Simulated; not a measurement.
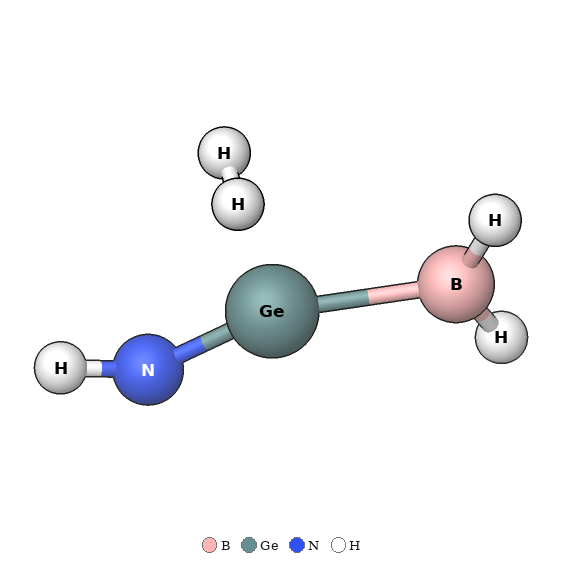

Charge +1, singlet. Computed geometry: PBE0-D4/def2-TZVP optimisation. No frequency run is at hand to confirm it as a minimum. Properties computed with RKS PBE-D4/def2-TZVPP.

What is the dispersion correction?

−10.5 kJ/mol.

The PBE-D4/def2-TZVPP run behind this (8 atoms in its input) took 3 s on 2 threads of Arm Neoverse N1. The host was shared with other jobs. The program was a development build.
